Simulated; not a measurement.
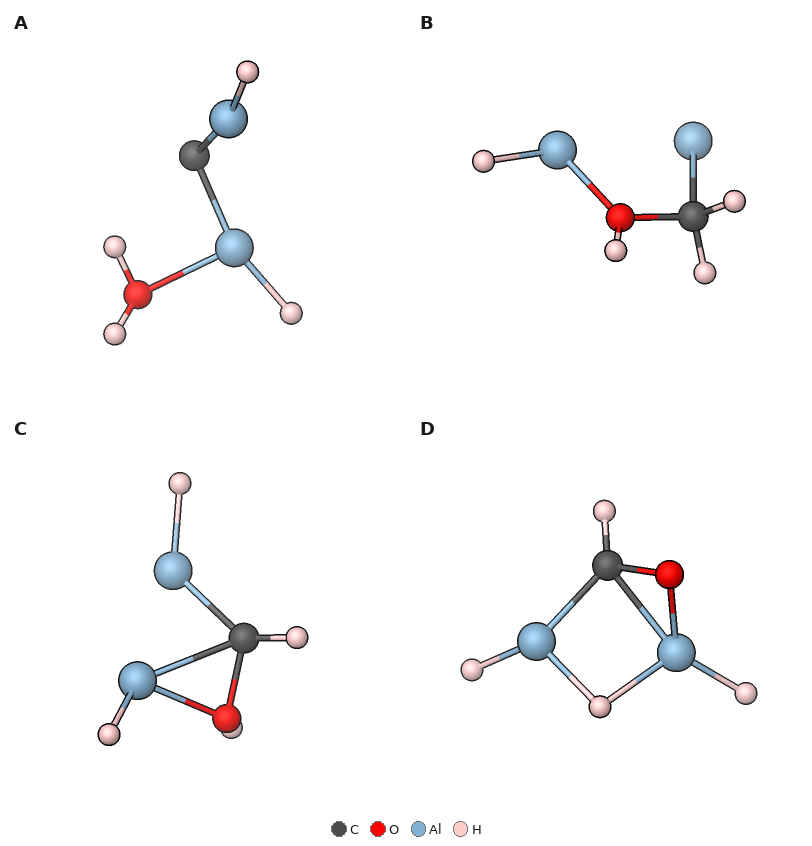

4 stationary structures of one formula. Geometries: PBE0-D4/def2-TZVP. Electronic energies: ωB97M-V/def2-TZVPP, without zero-point energy. No frequency run is at hand to confirm each as a minimum. Each is one conformer, not always the lowest.

Question: Rank them by energy, lowest first.

Answer: D is lowest (C1); B lies 15.3 kcal/mol above it (Cs), C lies 23.4 kcal/mol above it (C1), A lies 39.4 kcal/mol above it (C1).

Time and hardware: 4 timed runs behind this (wB97M-V/def2-TZVPP; inputs of 8 atoms) took 11 to 12 s of wall time each, on 2 threads of Arm Neoverse V2. The hosts were shared with other jobs. The program was a development build.
